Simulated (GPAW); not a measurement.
## Cu K-edge XANES of BaCu2S2 (I4/mmm)

Aim: the near-edge shape at the Cu K edge of BaCu2S2 (I4/mmm), and what the core hole does to it.

Calculated with GPAW 26.7.0; X-ray absorption from dipole matrix elements to empty bands, plane-wave PAW LDA.

### 1. The starting structure

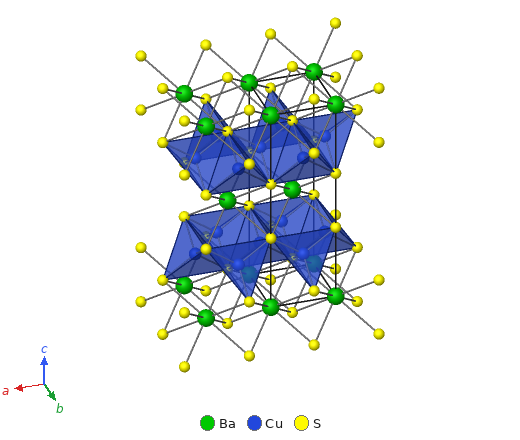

The starting structure, seen from a free direction (barium green, copper blue, sulfur yellow). 2×1×1 cells are drawn. This picture shows the conventional cell, with its axes. Some periodic images of atoms are drawn too.

Coordinates:

```cif
data_structure
_symmetry_space_group_name_H-M 'P 1'
_symmetry_Int_Tables_number 1
_cell_length_a 6.9006
_cell_length_b 6.9006
_cell_length_c 6.9006
_cell_angle_alpha 147.154
_cell_angle_beta 147.154
_cell_angle_gamma 47.135
_cell_volume 96.30
loop_
_atom_site_label
_atom_site_type_symbol
_atom_site_fract_x
_atom_site_fract_y
_atom_site_fract_z
_atom_site_occupancy
Ba1 Ba 0.00000 0.00000 0.00000 1
Cu2 Cu 0.25000 0.75000 0.50000 1
Cu3 Cu 0.75000 0.25000 0.50000 1
S4 S 0.35899 0.35899 0.00000 1
S5 S 0.64101 0.64101 0.00000 1
```

### 2. The field without a hole

The ground state comes first: it tells whether the system has a gap, which decides how the excited electron is treated.

Contents of scf.py:

```python
import numpy as np
from ase import Atoms
from ase.parallel import parprint, paropen
from gpaw import GPAW, PW, FermiDirac, Mixer, MixerDif, setup_paths
from gpaw.test import gen
setup_paths.insert(0, '.')
gen('Cu', name='nch1s', xcname='LDA', corehole=(1, 0, 0), write_xml=True)
from gpaw.mpi import world
world.barrier()

atoms = Atoms('BaCu2S2',
    cell=[[-1.95096482, 1.95096482, 6.32505103],
     [1.95096482, -1.95096482, 6.32505103],
     [1.95096482, 1.95096482, -6.32505103]],
    scaled_positions=[[0, 0, 0],
     [0.25, 0.75, 0.5],
     [0.75, 0.25, 0.5],
     [0.35898888, 0.35898888, 0],
     [0.64101112, 0.64101112, 0]],
    pbc=True)
atoms.calc = calc = GPAW(legacy_gpaw=True, mode=PW(430, force_complex_dtype=True), xc='LDA', setups={1: 'nch1s'},
    kpts={'size': (9, 9, 9), 'gamma': True}, occupations=FermiDirac(0.05),
    charge=0, mixer=Mixer(0.1, 5, 50), maxiter=150,
    convergence={'density': 0.0001, 'eigenstates': 1e-6}, txt='scf.txt')
energy = atoms.get_potential_energy() + calc.get_reference_energy()
ef = calc.get_fermi_level()
out = dict(energy=energy, fermi=ef, forces=atoms.get_forces().tolist())
parprint(f'all-electron energy {energy:.4f} eV, Fermi level {ef:.4f} eV')
ev = np.array([[calc.get_eigenvalues(k, s) for k in range(len(calc.get_ibz_k_points()))] for s in range(calc.get_number_of_spins())])
out['homo'], out['lumo'], out['counts'] = ev[ev < ef].max(), ev[ev > ef].min(), sorted(set((ev < ef).sum((0, 2)).tolist()))
out['filled'] = (ev[:, 0] < ef).sum(1).tolist()
import json
with paropen('out.json', 'w') as f:
    json.dump(out, f)
```

Run with:

```bash
> OMP_NUM_THREADS=1 mpirun -n 4 gpaw python scf.py
```

Numbers of over 12 decimals in the logs are rounded to 6 here.

What it wrote:

```text
Input parameters:
  convergence: {density: 0.0001,
                eigenstates: 1e-06}
  kpts: {gamma: True,
         size: (9, 9, 9)}
  maxiter: 150
  mixer: {backend: pulay,
          beta: 0.1,
          method: separate,
          nmaxold: 5,
          weight: 50}
  mode: {ecut: 430.0,
         force_complex_dtype: True,
         name: pw}
  occupations: {fixmagmom: False,
                name: fermi-dirac,
                width: 0.05}
  setups: {1: nch1s}

Initialize ...

[... PAW data sets ...]

Reference energy: -332659.135539  # eV

Spin-paired calculation

[... convergence settings ...]
Symmetries present (total): 8
  [... symmetry matrices ...]

729 k-points: 9 x 9 x 9 Monkhorst-Pack grid
75 k-points in the irreducible part of the Brillouin zone
       k-points in crystal coordinates                weights
   0:     0.00000000    0.00000000    0.00000000          1/729
   1:     0.11111111   -0.11111111    0.00000000          4/729
   2:     0.11111111   -0.11111111    0.11111111          4/729
   3:     0.11111111    0.00000000    0.00000000          8/729
   4:     0.11111111    0.11111111   -0.11111111          2/729
   5:     0.22222222   -0.22222222    0.00000000          4/729
   6:     0.22222222   -0.22222222    0.11111111          8/729
   7:     0.22222222   -0.22222222    0.22222222          4/729
   8:     0.22222222   -0.11111111    0.00000000         16/729
   9:     0.22222222   -0.11111111    0.11111111          8/729
          ...
  74:     0.44444444    0.44444444    0.44444444          8/729

Wave functions: Plane wave expansion
  Cutoff energy: 430.000 eV
  Number of coefficients (min, max): 1930, 1982
  Pulay-stress correction: 0.000000 eV/Ang^3 (de/decut=0.000000)
  Using FFTW library
  Wavefunction extrapolation:
    Improved wavefunction reuse through dual PAW basis

Occupation numbers: Fermi-Dirac:
  width: 0.0500  # eV

Eigensolver
   Davidson(niter=2)

Densities:
  Coarse grid: 35*35*35 grid
  Fine grid: 70*70*70 grid
  Total Charge: 0.000000

Density mixing:
  Method: separate
  Backend: pulay
  Linear mixing parameter: 0.1
  old densities: 5
  Width of damping distribution: 1.1
  Damping of long wavelength oscillations: 50

[... Hamiltonian set-up ...]
Number of atoms: 5
Number of atomic orbitals: 31
Number of bands in calculation: 31
Number of valence electrons: 44
Bands to converge: occupied

... initialized

Initializing position-dependent things.

Density initialized from atomic densities
Creating initial wave functions:
  31 bands from LCAO basis set

       S

       S Cu
            Cu

       Ba

Atomic positions and initial magnetic moments

Positions:
   0 Ba     0.000000    0.000000    0.000000    ( 0.0000,  0.0000,  0.0000)
   1 Cu     1.950965    0.000000    3.162526    ( 0.0000,  0.0000,  0.0000)
   2 Cu     0.000000    1.950965    3.162526    ( 0.0000,  0.0000,  0.0000)
   3 S      0.000000   -0.000000    4.541246    ( 0.0000,  0.0000,  0.0000)
   4 S     -0.000000    0.000000    8.108856    ( 0.0000,  0.0000,  0.0000)

Unit cell:
           periodic     x           y           z      points  spacing
  1. axis:    yes   -1.950965    1.950965    6.325051    35     0.1065
  2. axis:    yes    1.950965   -1.950965    6.325051    35     0.1065
  3. axis:    yes    1.950965    1.950965   -6.325051    35     0.0788

  Lengths:   6.900638   6.900638   6.900638
  Angles:  147.154493 147.154493  47.135085

Effective grid spacing dv^(1/3) = 0.1310

iter:   1   -27.499399
iter:   2   -26.264471   -0.97  -1.29
iter:   3   -25.832431   -1.29  -1.39
iter:   4   -25.775513   -2.43  -1.51
iter:   5   -25.707909   -2.22  -1.68
iter:   6   -25.695616   -2.40  -1.89
iter:   7   -25.691022c  -3.20  -2.40
iter:   8   -25.689276c  -3.82  -2.78
iter:   9   -25.689217c  -4.98  -3.20
iter:  10   -25.689223c  -5.84  -3.36
iter:  11   -25.689204c  -5.76  -3.49
iter:  12   -25.689201c  -6.23c -3.71
iter:  13   -25.689200c  -7.15c -3.94
iter:  14   -25.689201c  -7.42c -4.06c

Converged after 14 iterations.

Dipole moment: (-0.000000, 0.000000, 0.000000) |e|*Ang

Energy contributions relative to reference atoms: (reference = -332659.135539)

Kinetic:         -3.036714
Potential:       +1.703547
External:        +0.000000
XC:             -24.534874
Entropy (-ST):   -0.000294
Local:           +0.178987
SIC:             +0.000000
--------------------------
Free energy:    -25.689348
Extrapolated:   -25.689201

Showing only first 2 kpts
 Kpt  Band  Eigenvalues  Occupancy
  0    20      7.77950    1.98483
  0    21      7.77950    1.98483
  0    22      8.15965    0.12253
  0    23      9.02153    0.00000

  1    20      7.31271    2.00000
  1    21      7.67147    1.99824
  1    22      9.02332    0.00000
  1    23      9.77524    0.00000

Fermi level: 8.02319

Gap: 0.380 eV
Transition (v -> c):
  (s=0, k=0, n=21, [0.00, 0.00, 0.00]) -> (s=0, k=0, n=22, [0.00, 0.00, 0.00])
No difference between direct/indirect transitions

Forces in eV/Ang:
  0 Ba    0.00000    0.00000    0.00000
  1 Cu    0.00000    0.00000    0.00000
  2 Cu    0.00000   -0.00000    0.00000
  3 S     0.00000    0.00000   -0.13804
  4 S     0.00000    0.00000    0.13804
Scalar-relativistic atomic LDA calculation for Cu (Copper, Z=29)
Core hole in 1s state (1s occupation: 2.0)
600 radial gridpoints.
|------------------------------------------------|
|------------------------------------------------|
[... the atom generator's iteration count ...]

Energy contributions:
-------------------------
Kinetic:    +1675.285700
XC:           -64.895881
Potential:  -3262.312180
-------------------------
Total:      -1651.922361

state      eigenvalue         ekin         rmax
-----------------------------------------------
1s^2.0 :  -324.467727   418.664247        0.034
2s^2.0 :   -38.956231    78.634526        0.197
2p^6.0 :   -33.679353    76.825479        0.158
3s^2.0 :    -4.193271    17.288793        0.614
3p^6.0 :    -2.647366    15.189343        0.619
3d^10.0:    -0.195673     9.285239        0.600
4s^1.0 :    -0.178486     1.169252        2.257
4p^0.0 :    -0.028757     0.396770        3.504
-----------------------------------------------
(units: Bohr and Hartree)

Generating PAW setup
Kinetic energy of the core from tauc = 1596.294566
Cutoffs:
rc(s)=2.200
rc(p)=2.200
rc(d)=2.000
rc(vbar)=1.800
rc(comp)=2.000
rc(nct)=2.200

Kinetic energy of the core states: 1581.264061
Charge: 0.0
Core electrons: 18.0
Valence electrons: 11.0
Pseudo-core charge: 0.387458
Shape function alpha=2.500
Pseudo-electron charge 4.216968
state    eigenvalue         norm
--------------------------------
4s(1) :    -0.178486     1.057125
*s    :     0.821514
4p(0) :    -0.028757     1.001617
*p    :     0.971243
3d(10):    -0.195673     0.277238
*d    :     0.804327
--------------------------------

Diagonalizing with gridspacing h=0.050

state   all-electron     PAW
-------------------------------
4s:      -0.178486    -0.178572
4p:      -0.028757    -0.028678
3d:      -0.195673    -0.196155
*f:                    0.071609
-------------------------------
all-electron energy -332684.8247 eV, Fermi level 8.0232 eV
```

It took 45 s on 4 MPI ranks of Intel Xeon Platinum 8488C (Sapphire Rapids), shared host; peak memory 0.26 GiB; 2.9 min of CPU time.

The mesh shows a gap of 0.38 eV, so the hole is first treated in a charged cell, without the excited electron.

### 3. Spectrum without a core hole, Cu atom 2

Without a hole the spectrum is the empty density of states of the right symmetry on the absorber, weighted by matrix elements. It needs only the small cell and serves as the baseline. The data set with a hole of occupation 0 only carries the core orbital.

The absorber has 4 S at 2.39 Å (tetrahedral, site symmetry -4m2).

Contents of xas.py:

```python
import numpy as np
from ase import Atoms
from ase.parallel import parprint, paropen
from gpaw import GPAW, PW, FermiDirac, Mixer, MixerDif, setup_paths
from gpaw.test import gen
setup_paths.insert(0, '.')
gen('Cu', name='nch1s', xcname='LDA', corehole=(1, 0, 0), write_xml=True)
from gpaw.mpi import world
world.barrier()

atoms = Atoms('BaCu2S2',
    cell=[[-1.95096482, 1.95096482, 6.32505103],
     [1.95096482, -1.95096482, 6.32505103],
     [1.95096482, 1.95096482, -6.32505103]],
    scaled_positions=[[0, 0, 0],
     [0.25, 0.75, 0.5],
     [0.75, 0.25, 0.5],
     [0.35898888, 0.35898888, 0],
     [0.64101112, 0.64101112, 0]],
    pbc=True)
atoms.calc = calc = GPAW(legacy_gpaw=True, mode=PW(430, force_complex_dtype=True), xc='LDA', setups={1: 'nch1s'},
    kpts={'size': (9, 9, 9), 'gamma': True}, occupations=FermiDirac(0.02),
    charge=0, mixer=Mixer(0.1, 5, 50), maxiter=150,
    convergence={'density': 0.0001, 'eigenstates': 1e-6}, txt='scf.txt')
energy = atoms.get_potential_energy() + calc.get_reference_energy()
ef = calc.get_fermi_level()
out = dict(energy=energy, fermi=ef, forces=atoms.get_forces().tolist())
parprint(f'all-electron energy {energy:.4f} eV, Fermi level {ef:.4f} eV')
ev = np.array([[calc.get_eigenvalues(k, s) for k in range(len(calc.get_ibz_k_points()))] for s in range(calc.get_number_of_spins())])
out['homo'], out['lumo'], out['counts'] = ev[ev < ef].max(), ev[ev > ef].min(), sorted(set((ev < ef).sum((0, 2)).tolist()))
out['filled'] = (ev[:, 0] < ef).sum(1).tolist()

from ase.units import Ha
from gpaw.xas import dipole_matrix_elements
nb = int(calc.get_number_of_electrons() / 2) + 60
top, nb = nb, nb + 8 + nb // 12
nscf = calc.fixed_density(kpts={'size': (7, 7, 7), 'gamma': True}, nbands=nb,
    convergence={'bands': top, 'eigenstates': 5e-3}, maxiter=60, txt='nscf.txt')
cell = atoms.cell.array
ops = [cell.T @ U.T @ np.linalg.inv(cell.T) for U in nscf.wfs.kd.symmetry.op_scc]
filled = [22]  # bands filled in the ground state, by spin
E = np.arange(-25, 34, 0.1)
fwhm = np.interp(E, [4, 25], [1.55, 3.5])
Y, X, zero, highest = 0, 0, 1e9, 1e9
for spin in range(nscf.get_number_of_spins()):
    wfs = nscf.wfs
    mine = wfs.bd.get_slice()  # this rank's bands
    A = dipole_matrix_elements(wfs.setups[1])
    eps = np.zeros((wfs.kd.nibzkpts, nb))
    d = np.zeros((3, A.shape[1], wfs.kd.nibzkpts, nb), complex)
    for kpt in wfs.kpt_u:
        if kpt.s == spin and 1 in kpt.P_ani:
            eps[kpt.k, mine] = kpt.eps_n * Ha
            d[:, :, kpt.k, mine] = (kpt.weight * wfs.nspins / 2) ** 0.5 * np.inner(A, kpt.P_ani[1])
    world.sum(eps)
    world.sum(d)
    T = np.einsum('amkn,bmkn->abkn', d, d.conj()).real
    T = sum(np.einsum('ai,ijkn,bj->abkn', R, T, R) for R in ops) / len(ops)
    empty = np.ones_like(eps, bool) & (np.arange(nb) >= filled[spin])
    zero, highest = min(zero, eps[empty].min()), min(highest, eps[:, top - 1].min())
    lines = [(eps, T, empty)] if spin == 0 else lines + [(eps, T, empty)]
for eps, T, empty in lines:
    f = np.einsum('aakn->akn', T).reshape(3, -1)
    x = eps.ravel() - zero
    w = np.interp(x, E, fwhm) / 2.35482
    g = np.exp(-0.5 * ((E[:, None] - x) / w) ** 2) / (w * (2 * np.pi) ** 0.5)
    Y = Y + (f * empty.ravel()) @ g.T
    X = X + (f * ~empty.ravel()) @ g.T
out.update(E=E.round(2).tolist(), xas=Y.tolist(), xes=X.tolist(), zero=zero, valid=highest - zero, nk=len(eps), nb=nb)
for i in range(0, len(E), 10):
    parprint(f'{E[i]:7.2f}', *(f'{v:10.3e}' for v in Y[:, i]))
import json
with paropen('out.json', 'w') as f:
    json.dump(out, f)
```

Run with:

```bash
> OMP_NUM_THREADS=1 mpirun -n 4 gpaw python xas.py
```

What it wrote:

```text
Input parameters:
  convergence: {density: 0.0001,
                eigenstates: 1e-06}
  kpts: {gamma: True,
         size: (9, 9, 9)}
  maxiter: 150
  mixer: {backend: pulay,
          beta: 0.1,
          method: separate,
          nmaxold: 5,
          weight: 50}
  mode: {ecut: 430.0,
         force_complex_dtype: True,
         name: pw}
  occupations: {fixmagmom: False,
                name: fermi-dirac,
[...]
*d    :     0.804327
--------------------------------

Diagonalizing with gridspacing h=0.050

state   all-electron     PAW
-------------------------------
4s:      -0.178486    -0.178572
4p:      -0.028757    -0.028678
3d:      -0.195673    -0.196155
*f:                    0.071609
-------------------------------
all-electron energy -332684.8248 eV, Fermi level 7.9828 eV
[...]
32.00  1.609e-07  1.609e-07  1.810e-07
  33.00  1.599e-07  1.599e-07  1.898e-07
[key lines of the parts left out:]
Converged after 14 iterations.
Dipole moment: (-0.000000, 0.000000, 0.000000) |e|*Ang
Free energy:    -25.689297
Fermi level: 7.98278
```

Run time: 77 s. Hardware: 4 MPI ranks; peak memory 0.37 GiB; 5.1 min of CPU time.

The Cu K spectrum, Cu atom 2, no core hole (energy from the lowest empty level; intensity scaled to a mean of 1 over the first 20 eV; polarised curves are means over the symmetry-equivalent atoms):

| E (eV) | isotropic | ε ⊥ c | ε ∥ c |
| --- | --- | --- | --- |
| -2.0 | 0.00 | 0.00 | 0.00 |
| -0.5 | 0.00 | 0.00 | 0.01 |
| 1.0 | 0.08 | 0.07 | 0.09 |
| 2.5 | 0.36 | 0.35 | 0.40 |
| 4.0 | 0.64 | 0.69 | 0.53 |
| 5.5 | 0.84 | 0.80 | 0.92 |
| 7.0 | 1.40 | 1.36 | 1.46 |
| 8.5 | 1.17 | 1.07 | 1.37 |
| 10.0 | 1.08 | 1.04 | 1.16 |
| 11.5 | 1.22 | 1.27 | 1.13 |
| 13.0 | 1.29 | 1.38 | 1.11 |
| 14.5 | 1.26 | 1.33 | 1.10 |
| 16.0 | 1.23 | 1.28 | 1.13 |
| 17.5 | 1.27 | 1.26 | 1.31 |
| 19.0 | 1.24 | 1.20 | 1.32 |
| 20.5 | 1.22 | 1.20 | 1.27 |
| 22.0 | 1.28 | 1.29 | 1.27 |
| 23.5 | 1.23 | 1.23 | 1.23 |
| 25.0 | 1.17 | 1.15 | 1.21 |
| 26.5 | 1.19 | 1.19 | 1.18 |
| 28.0 | 1.23 | 1.29 | 1.11 |
| 29.5 | 1.15 | 1.21 | 1.04 |

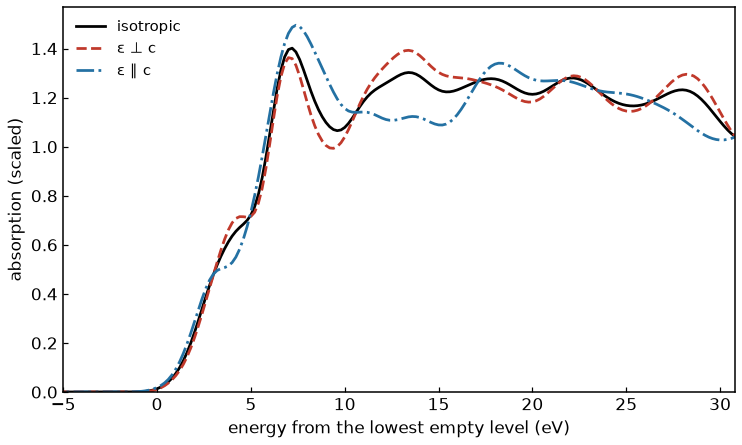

The Cu K edge, Cu atom 2, no core hole: main maxima at 7.2, 13.4 and 22.2 eV.

Main maxima below 30 eV (height): 7.2 eV (1.40), 13.4 eV (1.30), 17.8 eV (1.28), 22.2 eV (1.28) and 28.0 eV (1.23). A K edge sees empty p states on the absorber.

The same matrix elements for filled bands give the Cu K emission of Cu atom 2 (ground-state approximation; energy from the lowest empty level, largest value 1):

| E (eV) | emission |
| --- | --- |
| -24.0 | 0.00 |
| -22.5 | 0.00 |
| -21.0 | 0.00 |
| -19.5 | 0.00 |
| -18.0 | 0.00 |
| -16.5 | 0.00 |
| -15.0 | 0.03 |
| -13.5 | 0.15 |
| -12.0 | 0.07 |
| -10.5 | 0.00 |
| -9.0 | 0.00 |
| -7.5 | 0.01 |
| -6.0 | 0.29 |
| -4.5 | 1.00 |
| -3.0 | 0.39 |
| -1.5 | 0.45 |
| 0.0 | 0.11 |
| 1.5 | 0.00 |
| 3.0 | 0.00 |

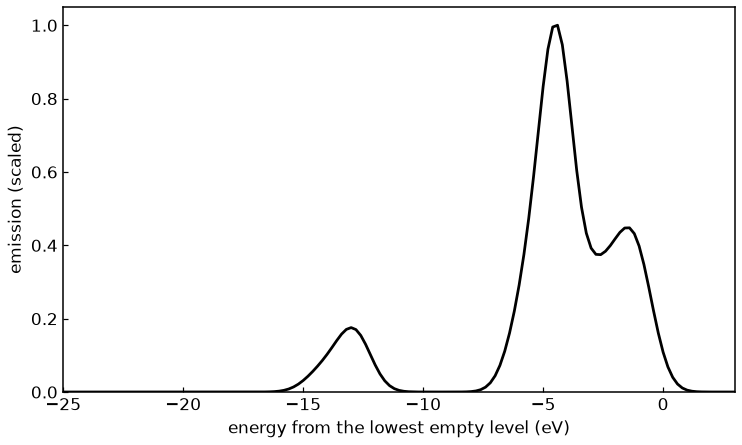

X-ray emission from the filled bands.

Emission maxima: -13.0 eV (0.18), -4.4 eV (1.00) and -1.4 eV (0.45).

### 4. Supercell without a hole, the energy reference

The photon energy needs a difference of total energies, so the cell and mesh of the coming hole run are first run without a hole.

scf.py: that of step 2 with these lines changed.

```diff
@@ -10,14 +10,19 @@
 
-atoms = Atoms('BaCu2S2',
-    cell=[[-1.95096482, 1.95096482, 6.32505103],
-     [1.95096482, -1.95096482, 6.32505103],
-     [1.95096482, 1.95096482, -6.32505103]],
+atoms = Atoms('Ba2Cu4S4',
+    cell=[[3.90192964, -3.90192964, 0],
+     [3.90192964, 3.90192964, 0],
+     [-1.95096482, 1.95096482, 6.32505103]],
     scaled_positions=[[0, 0, 0],
-     [0.25, 0.75, 0.5],
-     [0.75, 0.25, 0.5],
-     [0.35898888, 0.35898888, 0],
-     [0.64101112, 0.64101112, 0]],
+     [0.5, 0.5, 0],
+     [0.5, 0.25, 0.5],
+     [0, 0.75, 0.5],
+     [0, 0.25, 0.5],
+     [0.5, 0.75, 0.5],
+     [0.35898888, 0, 0.71797776],
+     [0.85898888, 0.5, 0.71797776],
+     [0.64101112, 0, 0.28202224],
+     [0.14101112, 0.5, 0.28202224]],
     pbc=True)
-atoms.calc = calc = GPAW(legacy_gpaw=True, mode=PW(430, force_complex_dtype=True), xc='LDA', setups={1: 'nch1s'},
-    kpts={'size': (9, 9, 9), 'gamma': True}, occupations=FermiDirac(0.05),
+atoms.calc = calc = GPAW(legacy_gpaw=True, mode=PW(430, force_complex_dtype=True), xc='LDA', setups={2: 'nch1s'},
+    kpts={'size': (4, 3, 4), 'gamma': True}, occupations=FermiDirac(0.02),
     charge=0, mixer=Mixer(0.1, 5, 50), maxiter=150,
```

Run with:

```bash
> OMP_NUM_THREADS=1 mpirun -n 4 gpaw python scf.py
```

What it wrote:

```text
Input parameters:
  convergence: {density: 0.0001,
                eigenstates: 1e-06}
  kpts: {gamma: True,
         size: (4, 3, 4)}
  maxiter: 150
  mixer: {backend: pulay,
          beta: 0.1,
          method: separate,
          nmaxold: 5,
          weight: 50}
  mode: {ecut: 430.0,
         force_complex_dtype: True,
         name: pw}
  occupations: {fixmagmom: False,
                name: fermi-dirac,
[...]
*s    :     0.821514
4p(0) :    -0.028757     1.001617
*p    :     0.971243
3d(10):    -0.195673     0.277238
*d    :     0.804327
--------------------------------

Diagonalizing with gridspacing h=0.050

state   all-electron     PAW
-------------------------------
4s:      -0.178486    -0.178572
4p:      -0.028757    -0.028678
3d:      -0.195673    -0.196155
*f:                    0.071609
-------------------------------
all-electron energy -665369.6449 eV, Fermi level 7.9788 eV
[key lines of the parts left out:]
Converged after 15 iterations.
Dipole moment: (-0.000000, -0.000000, -0.000000) |e|*Ang
Free energy:    -51.373813
Fermi level: 7.97880
```

Elapsed: 26 s, on 4 MPI ranks; peak memory 0.26 GiB.

Reference energy: -665369.645 eV with the cores included.

(Part 1 of 3 ends here.)

[Banner, clock and machine lines of the logs are left out without a mark of their own.]

[Logs are printed without paths, hosts, clocks, repeated set-up lines and the standing remarks that a program may print on its own settings, such as how far it seeks lower states.]

[Hosts, paths, dates, database ids (printed as entryN), source tags and the programs' standing remarks are cut or masked in the printed files.]

[Lists of maxima count a maximum above −3 eV only where it reaches 4 % of the highest in the window and stands out from its surroundings by 2 % of it (1.5 % where it reaches 55 %); shoulders and weaker maxima are passed over, and of the rest the first, up to two pre-edge ones and the few strongest are named.]
